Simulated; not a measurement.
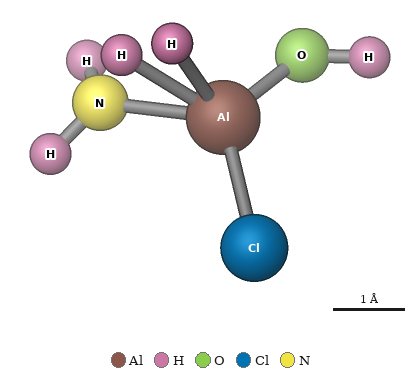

Figure 1. The input geometry (ball-and-stick view, seen at a tilt). Sticks mark near contacts. Bond lengths as drawn: Al–Cl 2.12 Å, Al–H 1.80 Å, Al–N 1.87 Å, Al–O 1.70 Å, H–N 1.02 Å and H–O 0.96 Å.

## AlNH$_{5}$ClO: molecular dynamics (part 1 of 5)

System: AlNH$_{5}$ClO.
Method: RKS r2SCAN/def2-SVP.

It belongs to a series of runs on one base structure; here: dynamics from the highest image of the converged band.

Input file
```yaml
crystal:
  periodic: [false, false, false]
  atoms:
    - { symbol: Al, position_ang: [-0.063777, 0.347205, -0.025472] }
    - { symbol: H, position_ang: [-0.256807, -0.105389, 1.70575] }
    - { symbol: O, position_ang: [1.521624, 0.00901, -0.544471] }
    - { symbol: H, position_ang: [1.797616, -0.75306, -1.059112] }
    - { symbol: Cl, position_ang: [-1.78879, -0.331545, -1.044198] }
    - { symbol: "N", position_ang: [-0.194322, 2.029691, 0.790852] }
    - { symbol: H, position_ang: [-1.031268, 2.6103, 0.746471] }
    - { symbol: H, position_ang: [0.629678, 2.62314, 0.891945] }
    - { symbol: H, position_ang: [-0.263353, 0.900149, 1.671034] }
basis:
  gaussian: { orbitals: def2-SVP }
hamiltonian:
  xc: r2scan
md:
  timestep: 0.5
  n_steps: 200
  ensemble: nve
  temperature: 300.0
  initial_velocities: maxwell_boltzmann
  seed: 8215
```

Launched with:
```bash
dft run input.yaml --threads 2 --pin off --max-ram 3072MiB --backend cpu --events-out ev --progress --plain --runs-dir out
```

The program's output
```
Engine: dft, x86_64-unknown-linux-gnu
Functional definition: r2SCAN
  parameter k0 = 0.174
  parameter k1 = 0.065
  parameter a1 = 4.9479
  exchange = r2scan_x(k0 = k0, k1 = k1, a1 = a1)
  correlation = r2scan_c
993 factors; their error is unknown
mean field evaluation 1: about -22718.3996 eV, gradient 7.6e1 eV
mean field evaluation 2: about -22679.4702 eV, gradient 1.5e2 eV
mean field evaluation 4: about -22729.0171 eV, gradient 1.1e1 eV
mean field evaluation 8: about -22729.2756 eV, gradient 1.6e-1 eV
mean field evaluation 16: about -22729.2262 eV, gradient 3.5e-5 eV
mean field -22729.22615013 eV, -835.2836545946 hartree, gradient 3.5e-5 eV, S^2 0.000000; 0 other end points of the search recorded, 0 dependent functions left out
the calculation of the forces begins
reference -22729.22616096 eV, -835.2836549924 hartree; 25, 25 occupied and 64, 64 virtual orbitals, 993 factors
md step     0: t =     0.00 fs  T =   300.0 K  F+E_penalty+E_count = -22729.22615013 eV  E_kin = 0.271446 eV  conserved = -22728.95470413 eV  (26 SCF iters)
these checks for a lower state are left out or cut short: starts, cluster_reference, orbital_swaps, neighbouring_geometries, increment
993 factors; their error is unknown
mean field -22729.22007681 eV, -835.2834314042 hartree, gradient 2.2e-5 eV, S^2 0.000000; 0 other end points of the search recorded, 0 dependent functions left out
the calculation of the forces begins
reference -22729.22008764 eV, -835.2834318022 hartree; 25, 25 occupied and 64, 64 virtual orbitals, 993 factors
md step     1: t =     0.50 fs  T =   293.5 K  F+E_penalty+E_count = -22729.22007681 eV  E_kin = 0.265550 eV  conserved = -22728.95452700 eV  (30 SCF iters)
[... from here on the SCF iterations and repeated set-up lines of each step are left out, up to the last step ...]
md step     2: t =     1.00 fs  T =   276.5 K  F+E_penalty+E_count = -22729.20432969 eV  E_kin = 0.250178 eV  conserved = -22728.95415218 eV  (30 SCF iters)
md step     3: t =     1.50 fs  T =   255.2 K  F+E_penalty+E_count = -22729.18464948 eV  E_kin = 0.230908 eV  conserved = -22728.95374165 eV  (30 SCF iters)
md step     4: t =     2.00 fs  T =   236.5 K  F+E_penalty+E_count = -22729.16741725 eV  E_kin = 0.213972 eV  conserved = -22728.95344494 eV  (29 SCF iters)
md step     5: t =     2.50 fs  T =   225.4 K  F+E_penalty+E_count = -22729.15728902 eV  E_kin = 0.203937 eV  conserved = -22728.95335208 eV  (30 SCF iters)
md step     6: t =     3.00 fs  T =   223.6 K  F+E_penalty+E_count = -22729.15575137 eV  E_kin = 0.202279 eV  conserved = -22728.95347208 eV  (30 SCF iters)
md step     7: t =     3.50 fs  T =   229.0 K  F+E_penalty+E_count = -22729.16095252 eV  E_kin = 0.207211 eV  conserved = -22728.95374115 eV  (31 SCF iters)
md step     8: t =     4.00 fs  T =   237.2 K  F+E_penalty+E_count = -22729.16870935 eV  E_kin = 0.214662 eV  conserved = -22728.95404761 eV  (29 SCF iters)
md step     9: t =     4.50 fs  T =   243.2 K  F+E_penalty+E_count = -22729.17429372 eV  E_kin = 0.220031 eV  conserved = -22728.95426279 eV  (30 SCF iters)
md step    10: t =     5.00 fs  T =   243.4 K  F+E_penalty+E_count = -22729.17448680 eV  E_kin = 0.220212 eV  conserved = -22728.95427459 eV  (30 SCF iters)
md step    11: t =     5.50 fs  T =   237.9 K  F+E_penalty+E_count = -22729.16931777 eV  E_kin = 0.215283 eV  conserved = -22728.95403465 eV  (31 SCF iters)
md step    12: t =     6.00 fs  T =   231.1 K  F+E_penalty+E_count = -22729.16272637 eV  E_kin = 0.209114 eV  conserved = -22728.95361251 eV  (30 SCF iters)
md step    13: t =     6.50 fs  T =   230.1 K  F+E_penalty+E_count = -22729.16137316 eV  E_kin = 0.208167 eV  conserved = -22728.95320636 eV  (30 SCF iters)
md step    14: t =     7.00 fs  T =   241.5 K  F+E_penalty+E_count = -22729.17155078 eV  E_kin = 0.218500 eV  conserved = -22728.95305125 eV  (30 SCF iters)
md step    15: t =     7.50 fs  T =   267.9 K  F+E_penalty+E_count = -22729.19565657 eV  E_kin = 0.242405 eV  conserved = -22728.95325193 eV  (30 SCF iters)
md step    16: t =     8.00 fs  T =   306.1 K  F+E_penalty+E_count = -22729.23066272 eV  E_kin = 0.276973 eV  conserved = -22728.95369013 eV  (30 SCF iters)
md step    17: t =     8.50 fs  T =   349.0 K  F+E_penalty+E_count = -22729.26990110 eV  E_kin = 0.315791 eV  conserved = -22728.95410989 eV  (28 SCF iters)
md step    18: t =     9.00 fs  T =   389.7 K  F+E_penalty+E_count = -22729.30691849 eV  E_kin = 0.352616 eV  conserved = -22728.95430266 eV  (31 SCF iters)
md step    19: t =     9.50 fs  T =   424.9 K  F+E_penalty+E_count = -22729.33870188 eV  E_kin = 0.384476 eV  conserved = -22728.95422606 eV  (30 SCF iters)
md step    20: t =    10.00 fs  T =   455.8 K  F+E_penalty+E_count = -22729.36645383 eV  E_kin = 0.412461 eV  conserved = -22728.95399320 eV  (31 SCF iters)
md step    21: t =    10.50 fs  T =   486.5 K  F+E_penalty+E_count = -22729.39397292 eV  E_kin = 0.440190 eV  conserved = -22728.95378316 eV  (31 SCF iters)
md step    22: t =    11.00 fs  T =   520.8 K  F+E_penalty+E_count = -22729.42495359 eV  E_kin = 0.471217 eV  conserved = -22728.95373644 eV  (31 SCF iters)
md step    23: t =    11.50 fs  T =   560.2 K  F+E_penalty+E_count = -22729.46079310 eV  E_kin = 0.506913 eV  conserved = -22728.95388044 eV  (30 SCF iters)
md step    24: t =    12.00 fs  T =   603.4 K  F+E_penalty+E_count = -22729.50005850 eV  E_kin = 0.545944 eV  conserved = -22728.95411460 eV  (30 SCF iters)
md step    25: t =    12.50 fs  T =   647.1 K  F+E_penalty+E_count = -22729.53983109 eV  E_kin = 0.585549 eV  conserved = -22728.95428251 eV  (30 SCF iters)
md step    26: t =    13.00 fs  T =   689.2 K  F+E_penalty+E_count = -22729.57788366 eV  E_kin = 0.623580 eV  conserved = -22728.95430317 eV  (30 SCF iters)
md step    27: t =    13.50 fs  T =   729.0 K  F+E_penalty+E_count = -22729.61384857 eV  E_kin = 0.659593 eV  conserved = -22728.95425591 eV  (29 SCF iters)
md step    28: t =    14.00 fs  T =   766.9 K  F+E_penalty+E_count = -22729.64823741 eV  E_kin = 0.693942 eV  conserved = -22728.95429585 eV  (29 SCF iters)
md step    29: t =    14.50 fs  T =   802.4 K  F+E_penalty+E_count = -22729.68045669 eV  E_kin = 0.725986 eV  conserved = -22728.95447117 eV  (30 SCF iters)
md step    30: t =    15.00 fs  T =   833.0 K  F+E_penalty+E_count = -22729.70833694 eV  E_kin = 0.753698 eV  conserved = -22728.95463938 eV  (29 SCF iters)
md step    31: t =    15.50 fs  T =   856.9 K  F+E_penalty+E_count = -22729.73002474 eV  E_kin = 0.775382 eV  conserved = -22728.95464304 eV  (28 SCF iters)
md step    32: t =    16.00 fs  T =   874.8 K  F+E_penalty+E_count = -22729.74602497 eV  E_kin = 0.791522 eV  conserved = -22728.95450263 eV  (30 SCF iters)
md step    33: t =    16.50 fs  T =   889.1 K  F+E_penalty+E_count = -22729.75886714 eV  E_kin = 0.804505 eV  conserved = -22728.95436176 eV  (30 SCF iters)
md step    34: t =    17.00 fs  T =   902.5 K  F+E_penalty+E_count = -22729.77092937 eV  E_kin = 0.816595 eV  conserved = -22728.95433422 eV  (30 SCF iters)
md step    35: t =    17.50 fs  T =   915.7 K  F+E_penalty+E_count = -22729.78291619 eV  E_kin = 0.828548 eV  conserved = -22728.95436774 eV  (30 SCF iters)
md step    36: t =    18.00 fs  T =   928.5 K  F+E_penalty+E_count = -22729.79449415 eV  E_kin = 0.840144 eV  conserved = -22728.95435025 eV  (27 SCF iters)
md step    37: t =    18.50 fs  T =   941.3 K  F+E_penalty+E_count = -22729.80595052 eV  E_kin = 0.851728 eV  conserved = -22728.95422294 eV  (29 SCF iters)
md step    38: t =    19.00 fs  T =   956.0 K  F+E_penalty+E_count = -22729.81905954 eV  E_kin = 0.865019 eV  conserved = -22728.95404081 eV  (30 SCF iters)
md step    39: t =    19.50 fs  T =   975.2 K  F+E_penalty+E_count = -22729.83632202 eV  E_kin = 0.882401 eV  conserved = -22728.95392142 eV  (30 SCF iters)
md step    40: t =    20.00 fs  T =  1000.5 K  F+E_penalty+E_count = -22729.85923565 eV  E_kin = 0.905264 eV  conserved = -22728.95397172 eV  (29 SCF iters)
md step    41: t =    20.50 fs  T =  1030.6 K  F+E_penalty+E_count = -22729.88673720 eV  E_kin = 0.932517 eV  conserved = -22728.95421996 eV  (30 SCF iters)
md step    42: t =    21.00 fs  T =  1061.3 K  F+E_penalty+E_count = -22729.91484161 eV  E_kin = 0.960256 eV  conserved = -22728.95458546 eV  (30 SCF iters)
md step    43: t =    21.50 fs  T =  1086.5 K  F+E_penalty+E_count = -22729.93795349 eV  E_kin = 0.983061 eV  conserved = -22728.95489280 eV  (30 SCF iters)
md step    44: t =    22.00 fs  T =  1101.4 K  F+E_penalty+E_count = -22729.95156172 eV  E_kin = 0.996610 eV  conserved = -22728.95495172 eV  (29 SCF iters)
md step    45: t =    22.50 fs  T =  1105.6 K  F+E_penalty+E_count = -22729.95505587 eV  E_kin = 1.000369 eV  conserved = -22728.95468714 eV  (30 SCF iters)
md step    46: t =    23.00 fs  T =  1103.5 K  F+E_penalty+E_count = -22729.95270192 eV  E_kin = 0.998458 eV  conserved = -22728.95424367 eV  (30 SCF iters)
md step    47: t =    23.50 fs  T =  1102.4 K  F+E_penalty+E_count = -22729.95136336 eV  E_kin = 0.997441 eV  conserved = -22728.95392240 eV  (30 SCF iters)
md step    48: t =    24.00 fs  T =  1107.5 K  F+E_penalty+E_count = -22729.95602987 eV  E_kin = 1.002099 eV  conserved = -22728.95393136 eV  (29 SCF iters)
md step    49: t =    24.50 fs  T =  1119.1 K  F+E_penalty+E_count = -22729.96675758 eV  E_kin = 1.012568 eV  conserved = -22728.95418986 eV  (29 SCF iters)
md step    50: t =    25.00 fs  T =  1133.1 K  F+E_penalty+E_count = -22729.97973054 eV  E_kin = 1.025289 eV  conserved = -22728.95444154 eV  (29 SCF iters)
md step    51: t =    25.50 fs  T =  1145.4 K  F+E_penalty+E_count = -22729.99090097 eV  E_kin = 1.036365 eV  conserved = -22728.95453617 eV  (29 SCF iters)
md step    52: t =    26.00 fs  T =  1153.6 K  F+E_penalty+E_count = -22729.99830050 eV  E_kin = 1.043772 eV  conserved = -22728.95452843 eV  (29 SCF iters)
md step    53: t =    26.50 fs  T =  1157.1 K  F+E_penalty+E_count = -22730.00152421 eV  E_kin = 1.046998 eV  conserved = -22728.95452593 eV  (30 SCF iters)
md step    54: t =    27.00 fs  T =  1155.8 K  F+E_penalty+E_count = -22730.00033927 eV  E_kin = 1.045803 eV  conserved = -22728.95453627 eV  (29 SCF iters)
md step    55: t =    27.50 fs  T =  1149.5 K  F+E_penalty+E_count = -22729.99454493 eV  E_kin = 1.040059 eV  conserved = -22728.95448612 eV  (28 SCF iters)
md step    56: t =    28.00 fs  T =  1139.0 K  F+E_penalty+E_count = -22729.98493553 eV  E_kin = 1.030605 eV  conserved = -22728.95433097 eV  (29 SCF iters)
md step    57: t =    28.50 fs  T =  1127.0 K  F+E_penalty+E_count = -22729.97387907 eV  E_kin = 1.019764 eV  conserved = -22728.95411555 eV  (29 SCF iters)
md step    58: t =    29.00 fs  T =  1117.0 K  F+E_penalty+E_count = -22729.96462577 eV  E_kin = 1.010677 eV  conserved = -22728.95394860 eV  (29 SCF iters)
md step    59: t =    29.50 fs  T =  1111.6 K  F+E_penalty+E_count = -22729.95969023 eV  E_kin = 1.005758 eV  conserved = -22728.95393215 eV  (29 SCF iters)
md step    60: t =    30.00 fs  T =  1111.0 K  F+E_penalty+E_count = -22729.95935417 eV  E_kin = 1.005262 eV  conserved = -22728.95409259 eV  (30 SCF iters)
md step    61: t =    30.50 fs  T =  1112.9 K  F+E_penalty+E_count = -22729.96131633 eV  E_kin = 1.006968 eV  conserved = -22728.95434859 eV  (30 SCF iters)
md step    62: t =    31.00 fs  T =  1113.4 K  F+E_penalty+E_count = -22729.96195991 eV  E_kin = 1.007424 eV  conserved = -22728.95453585 eV  (29 SCF iters)
md step    63: t =    31.50 fs  T =  1109.9 K  F+E_penalty+E_count = -22729.95880445 eV  E_kin = 1.004301 eV  conserved = -22728.95450309 eV  (30 SCF iters)
md step    64: t =    32.00 fs  T =  1103.4 K  F+E_penalty+E_count = -22729.95264396 eV  E_kin = 0.998391 eV  conserved = -22728.95425298 eV  (30 SCF iters)
md step    65: t =    32.50 fs  T =  1097.8 K  F+E_penalty+E_count = -22729.94734829 eV  E_kin = 0.993346 eV  conserved = -22728.95400182 eV  (30 SCF iters)
md step    66: t =    33.00 fs  T =  1097.0 K  F+E_penalty+E_count = -22729.94661713 eV  E_kin = 0.992594 eV  conserved = -22728.95402333 eV  (29 SCF iters)
md step    67: t =    33.50 fs  T =  1100.5 K  F+E_penalty+E_count = -22729.95009882 eV  E_kin = 0.995750 eV  conserved = -22728.95434852 eV  (29 SCF iters)
md step    68: t =    34.00 fs  T =  1103.4 K  F+E_penalty+E_count = -22729.95304443 eV  E_kin = 0.998361 eV  conserved = -22728.95468391 eV  (30 SCF iters)
md step    69: t =    34.50 fs  T =  1100.5 K  F+E_penalty+E_count = -22729.95050513 eV  E_kin = 0.995789 eV  conserved = -22728.95471606 eV  (30 SCF iters)
md step    70: t =    35.00 fs  T =  1091.2 K  F+E_penalty+E_count = -22729.94179719 eV  E_kin = 0.987344 eV  conserved = -22728.95445347 eV  (29 SCF iters)
md step    71: t =    35.50 fs  T =  1079.0 K  F+E_penalty+E_count = -22729.93047028 eV  E_kin = 0.976282 eV  conserved = -22728.95418863 eV  (30 SCF iters)
md step    72: t =    36.00 fs  T =  1067.7 K  F+E_penalty+E_count = -22729.92024380 eV  E_kin = 0.966091 eV  conserved = -22728.95415307 eV  (30 SCF iters)
md step    73: t =    36.50 fs  T =  1058.1 K  F+E_penalty+E_count = -22729.91166905 eV  E_kin = 0.957370 eV  conserved = -22728.95429904 eV  (30 SCF iters)
md step    74: t =    37.00 fs  T =  1048.0 K  F+E_penalty+E_count = -22729.90265815 eV  E_kin = 0.948240 eV  conserved = -22728.95441769 eV  (28 SCF iters)
md step    75: t =    37.50 fs  T =  1035.6 K  F+E_penalty+E_count = -22729.89139418 eV  E_kin = 0.937016 eV  conserved = -22728.95437828 eV  (30 SCF iters)
md step    76: t =    38.00 fs  T =  1021.3 K  F+E_penalty+E_count = -22729.87828036 eV  E_kin = 0.924061 eV  conserved = -22728.95421888 eV  (30 SCF iters)
md step    77: t =    38.50 fs  T =  1007.3 K  F+E_penalty+E_count = -22729.86548110 eV  E_kin = 0.911408 eV  conserved = -22728.95407351 eV  (30 SCF iters)
md step    78: t =    39.00 fs  T =   995.8 K  F+E_penalty+E_count = -22729.85502511 eV  E_kin = 0.900976 eV  conserved = -22728.95404890 eV  (30 SCF iters)
md step    79: t =    39.50 fs  T =   987.0 K  F+E_penalty+E_count = -22729.84724760 eV  E_kin = 0.893096 eV  conserved = -22728.95415176 eV  (30 SCF iters)
md step    80: t =    40.00 fs  T =   979.6 K  F+E_penalty+E_count = -22729.84069472 eV  E_kin = 0.886406 eV  conserved = -22728.95428897 eV  (30 SCF iters)
md step    81: t =    40.50 fs  T =   971.7 K  F+E_penalty+E_count = -22729.83350804 eV  E_kin = 0.879177 eV  conserved = -22728.95433094 eV  (30 SCF iters)
md step    82: t =    41.00 fs  T =   962.7 K  F+E_penalty+E_count = -22729.82530101 eV  E_kin = 0.871082 eV  conserved = -22728.95421924 eV  (29 SCF iters)
md step    83: t =    41.50 fs  T =   954.8 K  F+E_penalty+E_count = -22729.81793232 eV  E_kin = 0.863884 eV  conserved = -22728.95404783 eV  (30 SCF iters)
md step    84: t =    42.00 fs  T =   950.5 K  F+E_penalty+E_count = -22729.81406140 eV  E_kin = 0.860050 eV  conserved = -22728.95401136 eV  (29 SCF iters)
md step    85: t =    42.50 fs  T =   950.6 K  F+E_penalty+E_count = -22729.81434699 eV  E_kin = 0.860143 eV  conserved = -22728.95420439 eV  (30 SCF iters)
md step    86: t =    43.00 fs  T =   952.3 K  F+E_penalty+E_count = -22729.81614672 eV  E_kin = 0.861669 eV  conserved = -22728.95447731 eV  (30 SCF iters)
md step    87: t =    43.50 fs  T =   951.7 K  F+E_penalty+E_count = -22729.81564945 eV  E_kin = 0.861079 eV  conserved = -22728.95457000 eV  (31 SCF iters)
md step    88: t =    44.00 fs  T =   947.2 K  F+E_penalty+E_count = -22729.81149665 eV  E_kin = 0.857084 eV  conserved = -22728.95441264 eV  (30 SCF iters)
md step    89: t =    44.50 fs  T =   941.1 K  F+E_penalty+E_count = -22729.80573797 eV  E_kin = 0.851518 eV  conserved = -22728.95421950 eV  (30 SCF iters)
md step    90: t =    45.00 fs  T =   935.7 K  F+E_penalty+E_count = -22729.80085201 eV  E_kin = 0.846612 eV  conserved = -22728.95424043 eV  (30 SCF iters)
md step    91: t =    45.50 fs  T =   930.3 K  F+E_penalty+E_count = -22729.79625696 eV  E_kin = 0.841778 eV  conserved = -22728.95447932 eV  (30 SCF iters)
md step    92: t =    46.00 fs  T =   921.2 K  F+E_penalty+E_count = -22729.78822974 eV  E_kin = 0.833516 eV  conserved = -22728.95471403 eV  (30 SCF iters)
md step    93: t =    46.50 fs  T =   904.4 K  F+E_penalty+E_count = -22729.77304907 eV  E_kin = 0.818306 eV  conserved = -22728.95474352 eV  (28 SCF iters)
md step    94: t =    47.00 fs  T =   879.1 K  F+E_penalty+E_count = -22729.74995698 eV  E_kin = 0.795404 eV  conserved = -22728.95455272 eV  (30 SCF iters)
md step    95: t =    47.50 fs  T =   847.9 K  F+E_penalty+E_count = -22729.72150249 eV  E_kin = 0.767225 eV  conserved = -22728.95427701 eV  (31 SCF iters)
md step    96: t =    48.00 fs  T =   815.2 K  F+E_penalty+E_count = -22729.69164330 eV  E_kin = 0.737574 eV  conserved = -22728.95406979 eV  (30 SCF iters)
md step    97: t =    48.50 fs  T =   784.1 K  F+E_penalty+E_count = -22729.66348067 eV  E_kin = 0.709477 eV  conserved = -22728.95400328 eV  (30 SCF iters)
md step    98: t =    49.00 fs  T =   756.1 K  F+E_penalty+E_count = -22729.63815306 eV  E_kin = 0.684113 eV  conserved = -22728.95404033 eV  (30 SCF iters)
md step    99: t =    49.50 fs  T =   730.8 K  F+E_penalty+E_count = -22729.61534846 eV  E_kin = 0.661277 eV  conserved = -22728.95407183 eV  (30 SCF iters)
md step   100: t =    50.00 fs  T =   708.3 K  F+E_penalty+E_count = -22729.59489006 eV  E_kin = 0.640892 eV  conserved = -22728.95399770 eV  (30 SCF iters)
md step   101: t =    50.50 fs  T =   690.0 K  F+E_penalty+E_count = -22729.57815189 eV  E_kin = 0.624330 eV  conserved = -22728.95382143 eV  (30 SCF iters)
md step   102: t =    51.00 fs  T =   678.8 K  F+E_penalty+E_count = -22729.56791720 eV  E_kin = 0.614231 eV  conserved = -22728.95368619 eV  (31 SCF iters)
md step   103: t =    51.50 fs  T =   676.9 K  F+E_penalty+E_count = -22729.56624465 eV  E_kin = 0.612469 eV  conserved = -22728.95377538 eV  (30 SCF iters)
md step   104: t =    52.00 fs  T =   682.7 K  F+E_penalty+E_count = -22729.57186696 eV  E_kin = 0.617748 eV  conserved = -22728.95411875 eV  (30 SCF iters)
md step   105: t =    52.50 fs  T =   691.1 K  F+E_penalty+E_count = -22729.57986952 eV  E_kin = 0.625366 eV  conserved = -22728.95450358 eV  (30 SCF iters)
md step   106: t =    53.00 fs  T =   696.4 K  F+E_penalty+E_count = -22729.58479975 eV  E_kin = 0.630160 eV  conserved = -22728.95464006 eV  (31 SCF iters)
md step   107: t =    53.50 fs  T =   696.6 K  F+E_penalty+E_count = -22729.58477367 eV  E_kin = 0.630321 eV  conserved = -22728.95445248 eV  (30 SCF iters)
md step   108: t =    54.00 fs  T =   694.4 K  F+E_penalty+E_count = -22729.58248899 eV  E_kin = 0.628314 eV  conserved = -22728.95417521 eV  (31 SCF iters)
md step   109: t =    54.50 fs  T =   693.8 K  F+E_penalty+E_count = -22729.58185890 eV  E_kin = 0.627742 eV  conserved = -22728.95411672 eV  (30 SCF iters)
md step   110: t =    55.00 fs  T =   695.5 K  F+E_penalty+E_count = -22729.58361887 eV  E_kin = 0.629277 eV  conserved = -22728.95434188 eV  (30 SCF iters)
md step   111: t =    55.50 fs  T =   696.0 K  F+E_penalty+E_count = -22729.58436046 eV  E_kin = 0.629724 eV  conserved = -22728.95463599 eV  (30 SCF iters)
md step   112: t =    56.00 fs  T =   690.5 K  F+E_penalty+E_count = -22729.57955430 eV  E_kin = 0.624798 eV  conserved = -22728.95475581 eV  (29 SCF iters)
md step   113: t =    56.50 fs  T =   676.9 K  F+E_penalty+E_count = -22729.56710255 eV  E_kin = 0.612457 eV  conserved = -22728.95464546 eV  (30 SCF iters)
```

Timing: the r2SCAN/def2-SVP dynamics run behind this (9 atoms in its input) took 4.5 min of wall time on 2 threads of Intel Xeon 6975P-C (Granite Rapids), with a peak memory of 0.16 GiB. The host was shared, and the program was a development build.
